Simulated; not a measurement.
# Bands of H-GeGe-H chair 3 layers along high-symmetry lines in an electric field

H-GeGe-H chair 3 layers, a = 4.047 Å in the plane. A PBE calculation by the program (a plane-wave cutoff of 420 eV and 12 × 12 × 1 k-points). The field stands at right angles to the layer. Each panel has its zero at its own valence-band top.

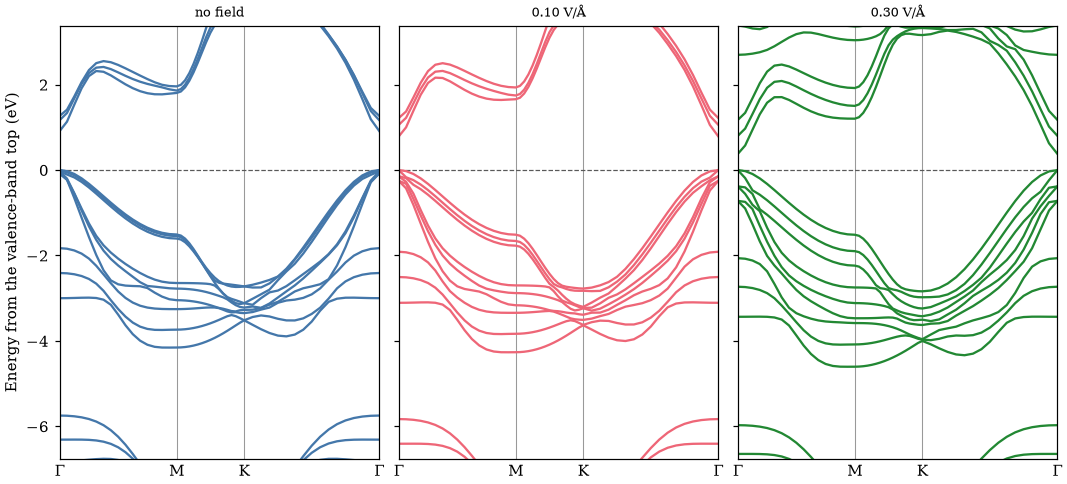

```
   field  gap on the path (eV)  smallest vertical gap (eV)  valence top  conduction bottom
no field                  0.91                        0.91            Γ                  Γ
0.10 V/Å                  0.79                        0.79            Γ                  Γ
0.30 V/Å                  0.38                        0.38            Γ                  Γ
```

The gap on this path is largest with no field, 0.91 eV, and smallest with 0.30 V/Å, 0.38 eV. Gaps from PBE tend to fall short of measured ones, often by a third or more. Spin–orbit coupling isn't included.

Wall times of the underlying runs (PBE-D3(BJ), GeH, 12 atoms, k-mesh 12×12×1, cutoff 420 eV), all on 4 threads of Intel Xeon at 2.50GHz (Skylake/Cascade Lake), shared host:

| run | runs | wall time |
| --- | --- | --- |
| SCF, bands and DOS | 1 | 45 s |
| SCF and bands | 2 | 49 to 51 s each |
